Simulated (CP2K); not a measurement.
**CH6ClNSi (SMILES C[SiH](N)Cl): PBE/DZVP-MOLOPT-SR-GTH (core potential)**

What is the energy change on altering one bond length of CH6ClNSi at PBE/DZVP-MOLOPT-SR-GTH (core potential)? 

Program for the calculation: CP2K 2026.2.

1 further run of the same task is left out (set aside as unsound or not needed).

## (1) The structure to begin with

The species is CH6ClNSi (10 atoms), meant as a singlet with charge 0. As SMILES, `C[SiH](N)Cl`. Geometry: relaxed at PBE0-D4/def2-TZVP. This is one conformer, not always the lowest.

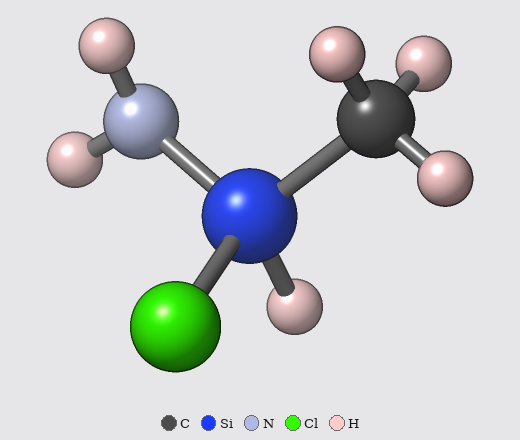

The structure, seen from a chosen angle (carbon dark grey, silicon blue, nitrogen light blue, chlorine green, hydrogen pink).

## (2) A single-point energy at PBE/DZVP-MOLOPT-SR-GTH (core potential)

The input, molecule.xyz:

```xyz
10

C     -0.924300     0.960300    -0.429600
Si    -0.055600    -0.637600    -0.073400
N      1.200800    -0.379200     1.050800
Cl     0.594900    -1.392500    -1.900800
H     -1.720000     0.809500    -1.161600
H     -1.359500     1.369700     0.485000
H     -0.226900     1.694300    -0.841400
H     -0.936500    -1.689500     0.482600
H      1.847500     0.382600     0.917600
H      1.662700    -1.168700     1.473800
```

The input, molecule.inp:

```
&GLOBAL
   PROJECT molecule
   RUN_TYPE ENERGY
   PRINT_LEVEL MEDIUM
&END GLOBAL
&FORCE_EVAL
   METHOD QUICKSTEP
   &DFT
      BASIS_SET_FILE_NAME BASIS_MOLOPT
      POTENTIAL_FILE_NAME GTH_POTENTIALS
      &QS
         METHOD GPW
         EPS_DEFAULT 1.0E-10
      &END QS
      &MGRID
         CUTOFF 400
         REL_CUTOFF 50
         NGRIDS 4
      &END MGRID
      &POISSON
         PERIODIC NONE
         POISSON_SOLVER MULTIPOLE
      &END POISSON
      &SCF
         SCF_GUESS ATOMIC
         EPS_SCF 1.0E-06
         MAX_SCF 100
         ADDED_MOS 3
         &DIAGONALIZATION
            ALGORITHM STANDARD
         &END DIAGONALIZATION
         &MIXING
            METHOD BROYDEN_MIXING
            ALPHA 0.3
            NBUFFER 8
         &END MIXING
      &END SCF
      &XC
         &XC_FUNCTIONAL PBE
         &END XC_FUNCTIONAL
      &END XC
      &PRINT
         &MOMENTS
            PERIODIC F
            REFERENCE COM
            MAX_MOMENT 1
         &END MOMENTS
         &MO ON
            ENERGIES T
            OCCUPATION_NUMBERS T
            NDIGITS 6
            &EACH
               QS_SCF 0
            &END EACH
            ADD_LAST NUMERIC
         &END MO
         &HIRSHFELD OFF
         &END HIRSHFELD
      &END PRINT
   &END DFT
   &SUBSYS
      &CELL
         ABC 10.6 10.4 10.4
         PERIODIC NONE
      &END CELL
      &TOPOLOGY
         COORD_FILE_NAME molecule.xyz
         COORD_FILE_FORMAT XYZ
         &CENTER_COORDINATES
         &END CENTER_COORDINATES
      &END TOPOLOGY
      &KIND C
         BASIS_SET DZVP-MOLOPT-SR-GTH-q4
         POTENTIAL GTH-PBE-q4
      &END KIND
      &KIND Si
         BASIS_SET DZVP-MOLOPT-SR-GTH-q4
         POTENTIAL GTH-PBE-q4
      &END KIND
      &KIND N
         BASIS_SET DZVP-MOLOPT-SR-GTH-q5
         POTENTIAL GTH-PBE-q5
      &END KIND
      &KIND Cl
         BASIS_SET DZVP-MOLOPT-SR-GTH-q7
         POTENTIAL GTH-PBE-q7
      &END KIND
      &KIND H
         BASIS_SET DZVP-MOLOPT-SR-GTH-q1
         POTENTIAL GTH-PBE-q1
      &END KIND
   &END SUBSYS
&END FORCE_EVAL
```

On the command line:

```bash
OMP_NUM_THREADS=1 cp2k.psmp -i molecule.inp -o molecule.out
```

The program printed:

```text
CP2K| version string:                                       CP2K version 2026.2
 CP2K| Input file name                                              molecule.inp

 GLOBAL| Basis set file name                                        BASIS_MOLOPT
 GLOBAL| Potential file name                                      GTH_POTENTIALS
 GLOBAL| Coordinate file name                                       molecule.xyz
 GLOBAL| Method name                                                        CP2K
 GLOBAL| Project name                                                   molecule
 GLOBAL| Run type                                                         ENERGY
 GLOBAL| FFT library                                                       FFTW3
 GLOBAL| Diagonalization library                                       ScaLAPACK
 GLOBAL| Global print level                                               MEDIUM
 GLOBAL| Total number of message passing processes                             1
 GLOBAL| Number of threads for this process                                    1
 GLOBAL| CPU model name                                                  UNKNOWN

 CELL| Volume [angstrom^3]:                                          1146.496000
 CELL| Vector a [angstrom]:      10.600     0.000     0.000   |a| =    10.600000
 CELL| Vector b [angstrom]:       0.000    10.400     0.000   |b| =    10.400000
 CELL| Vector c [angstrom]:       0.000     0.000    10.400   |c| =    10.400000
 CELL| Angle (b,c), alpha [degree]:                                    90.000000
 CELL| Angle (a,c), beta  [degree]:                                    90.000000
 CELL| Angle (a,b), gamma [degree]:                                    90.000000
 CELL| Numerically orthorhombic:                                             YES
 CELL| Periodicity                                                          NONE

 GENERATE|  Preliminary Number of Bonds generated:                             0
 GENERATE|  Achieved consistency in connectivity generation.

 PW_GRID| Information for grid number                                          1
 PW_GRID| Cutoff [a.u.]                                                     28.3
 PW_GRID| spherical cutoff:                                                   NO
 PW_GRID|   Bounds   1              0      49                Points:          50
 PW_GRID|   Bounds   2              0      49                Points:          50
 PW_GRID|   Bounds   3              0      49                Points:          50
 PW_GRID| Volume element (a.u.^3)  0.6190E-01     Volume (a.u.^3)      7736.9386
 PW_GRID| Grid span                                                    HALFSPACE

 DFT| Spin restricted Kohn-Sham (RKS) calculation                            RKS
 DFT| Multiplicity                                                             1
 DFT| Number of spin states                                                    1
 DFT| Charge                                                                   0
 DFT| Self-interaction correction (SIC)                                       NO
 DFT| Cutoffs: density                                              1.000000E-10
 DFT|          gradient                                             1.000000E-10
 DFT|          tau                                                  1.000000E-10
 DFT|          cutoff_smoothing_range                               0.000000E+00
 DFT| XC density smoothing                                                  NONE
 DFT| XC derivatives                                                          PW

 FUNCTIONAL| PBE:

 QS| Method:                                                                 GPW
 QS| Density plane wave grid type                        NON-SPHERICAL FULLSPACE
 QS| Number of grid levels:                                                    4
 QS| Density cutoff [a.u.]:                                                200.0
 QS| Multi grid cutoff [a.u.]: 1) grid level                               200.0
 QS|                           2) grid level                                66.7
 QS|                           3) grid level                                22.2
 QS|                           4) grid level                                 7.4
 QS| Grid level progression factor:                                          3.0
 QS| Relative density cutoff [a.u.]:                                        25.0
 QS| Interaction thresholds: eps_pgf_orb:                                1.0E-05
 QS|                         eps_filter_matrix:                          0.0E+00
 QS|                         eps_core_charge:                            1.0E-12
 QS|                         eps_rho_gspace:                             1.0E-10
 QS|                         eps_rho_rspace:                             1.0E-10
 QS|                         eps_gvg_rspace:                             1.0E-05
 QS|                         eps_ppl:                                    1.0E-02
 QS|                         eps_ppnl:                                   1.0E-07

 ATOMIC KIND INFORMATION

  1. Atomic kind: C                                     Number of atoms:       1

     Orbital Basis Set                                     DZVP-MOLOPT-SR-GTH-q4

       Number of orbital shell sets:                                           1
       Number of orbital shells:                                               5
       Number of primitive Cartesian functions:                                5
[... 167 lines left out ...]
  Step     Update method      Time    Convergence         Total energy    Change
[... 1 line left out ...]
  Decoupling Energy:                                               0.0000400244
[... 1 line left out ...]
  Decoupling Energy:                                               0.0000242483
[... 1 line left out ...]
  Decoupling Energy:                                               0.0000115296
[... 1 line left out ...]
  Decoupling Energy:                                               0.0000166983
[... 1 line left out ...]
  Decoupling Energy:                                               0.0000266126
[... 1 line left out ...]
  Decoupling Energy:                                               0.0000396143
[... 1 line left out ...]
  Decoupling Energy:                                               0.0000514814
[... 1 line left out ...]
  Decoupling Energy:                                               0.0000618883
[... 1 line left out ...]
  Decoupling Energy:                                               0.0000705537
[... 1 line left out ...]
  Decoupling Energy:                                               0.0000716995
[... 1 line left out ...]
  Decoupling Energy:                                               0.0000715405
[... 1 line left out ...]
  Decoupling Energy:                                               0.0000710720
[... 1 line left out ...]
  Decoupling Energy:                                               0.0000708714
[... 1 line left out ...]
  Decoupling Energy:                                               0.0000708070
[... 1 line left out ...]
  Decoupling Energy:                                               0.0000708280
[... 1 line left out ...]
  Decoupling Energy:                                               0.0000708348
[... 1 line left out ...]
  Decoupling Energy:                                               0.0000708357
[... 1 line left out ...]
  Decoupling Energy:                                               0.0000708341
[... 2 lines left out ...]
  *** SCF run converged in    18 steps ***

  Electronic density on regular grids:        -26.0000000000        0.0000000000
  Core density on regular grids:               25.9999999977       -0.0000000023
  Total charge density on r-space grids:       -0.0000000023
  Total charge density g-space grids:          -0.0000000023

  Overlap energy of the core charge distribution:               0.00000111275780
  Self energy of the core charge distribution:                -90.62023074523391
  Core Hamiltonian energy:                                     24.66132819978440
  Hartree energy:                                              38.39828734650171
  Exchange-correlation energy:                                -10.62866088644920

  Total energy:                                               -38.18927497263920

 MO| EIGENVALUES AND OCCUPATION NUMBERS
 MO|
 MO|  Index      Eigenvalue [a.u.]        Eigenvalue [eV]             Occupation
 MO|      1              -0.788112             -21.445608               2.000000
 MO|      2              -0.735785             -20.021719               2.000000
 MO|      3              -0.637726             -17.353398               2.000000
[... 12 lines of this table left out ...]
 MO|     16               0.066421               1.807414               0.000000
 MO| Sum:                                                              26.000000
 MO| E(Fermi):           -0.234746 a.u.         -6.387767 eV
 MO| Band gap:            0.258426 a.u.          7.032135 eV

 !-----------------------------------------------------------------------------!
                     Mulliken Population Analysis

 #  Atom  Element  Kind  Atomic population                           Net charge
       1     C        1          4.395223                             -0.395223
       2     Si       2          3.692880                              0.307120
       3     N        3          5.250288                             -0.250288
[... 6 lines of this table left out ...]
      10     H        5          0.888824                              0.111176
 # Total charge                             26.000000                  0.000000

 !-----------------------------------------------------------------------------!

 ELECTRIC/MAGNETIC MOMENTS
  Reference Point [Bohr]             10.37952372      8.64309902      9.07320453
  Charges
    Electronic=    -26.00000000    Core=    26.00000000    Total=    -0.00000000
  Dipoles are based on the traditional operator.
  Dipole moment [Debye]
    X=  0.4760108E+00 Y=  0.1126538E+01 Z=  0.1373326E+01  Total=      1.8389394

 ENERGY| Total FORCE_EVAL ( QS ) energy [hartree]            -38.189274972639197

 MEMORY| Estimated peak process memory [MiB]                                1482

 -------------------------------------------------------------------------------
 ----                             MULTIGRID INFO                            ----
 -------------------------------------------------------------------------------
 count for grid        1:          19265          cutoff [a.u.]          200.00
 count for grid        2:          15067          cutoff [a.u.]           66.67
 count for grid        3:           9074          cutoff [a.u.]           22.22
 count for grid        4:           2194          cutoff [a.u.]            7.41
 total gridlevel count  :          45600

 -------------------------------------------------------------------------------
 -                                                                             -
 -                                T I M I N G                                  -
 -                                                                             -
 -------------------------------------------------------------------------------
 SUBROUTINE                       CALLS  ASD         SELF TIME        TOTAL TIME
                                MAXIMUM       AVERAGE  MAXIMUM  AVERAGE  MAXIMUM
 CP2K                                 1  1.0    0.076    0.076   23.500   23.500
 qs_energies                          1  2.0    0.000    0.000   22.942   22.942
 scf_env_do_scf                       1  3.0    0.000    0.000   22.441   22.441
 scf_env_do_scf_inner_loop           18  4.0    0.001    0.001   22.441   22.441
 qs_ks_update_qs_env                 18  5.0    0.000    0.000   16.774   16.774
 rebuild_ks_matrix                   18  6.0    0.000    0.000   16.773   16.773
 qs_ks_build_kohn_sham_matrix        18  7.0    0.002    0.002   16.773   16.773
 qs_vxc_create                       18  8.0    0.000    0.000   12.970   12.970
 xc_vxc_pw_create                    18  9.0    0.164    0.164   12.970   12.970
 fft_wrap_pw1pw2                    329 10.1    0.005    0.005   10.989   10.989
 fft_wrap_pw1pw2_200                218 11.4    0.074    0.074   10.577   10.577
 xc_rho_set_and_dset_create          18 10.0    0.108    0.108    8.384    8.384
 fft3d_s                            330 12.0    7.059    7.059    7.064    7.064
 xc_pw_derive                       108 11.0    0.001    0.001    5.969    5.969
 xc_functional_eval                  18 11.0    0.000    0.000    5.785    5.785
 -------------------------------------------------------------------------------

 -------------------------------------------------------------------------------
```

Run time: 24 s. Hardware: 1 thread of Arm Neoverse V2, shared host; peak memory 1.4 GiB.

[end of part 1 of 2]
